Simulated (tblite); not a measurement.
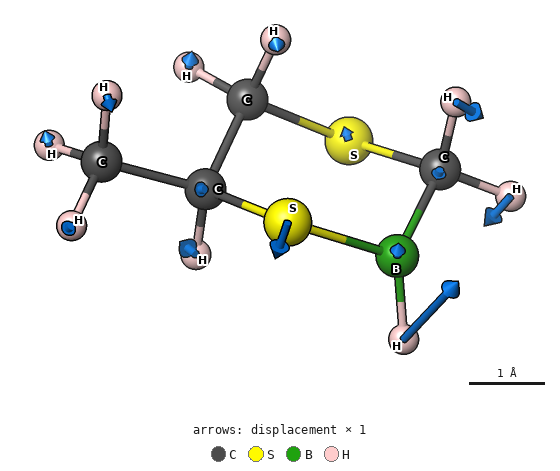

This is a relaxation of C4H9BS2. The starting structure is drawn; blue arrows show the displacements, at their true length. The two geometries are superimposed by the best rigid fit.

The picture is a ball-and-stick view, seen at a tilt.

The calculation used GFN2-xTB geometry optimisation, gas phase in tblite 0.8.0. 

### What happened in the run?

The largest move after the best rigid fit is that of an H atom, 1.62 Å. By element the largest moves are H 1.62 Å, S 0.67 Å, B 0.25 Å, C 0.24 Å. Some distances before and after: B–S 1.886 → 1.750 Å, C–S 1.849 → 1.819 Å, C–C 1.543 → 1.516 Å, C–H 1.117 → 1.092 Å. Bond angles that change, for instance: C–S–B 94.3° → 106.8°, C–B–S 116.4° → 127.6°, S–C–B 108.9° → 118.8°. Among other motions, torsion angles change about C–S by about 30°, C–S by about 25°. Over 110 geometry steps the energy falls by 83.0 kJ/mol. Cost: 1.3 s on 1 thread of Arm Neoverse N1, with other jobs on the host.
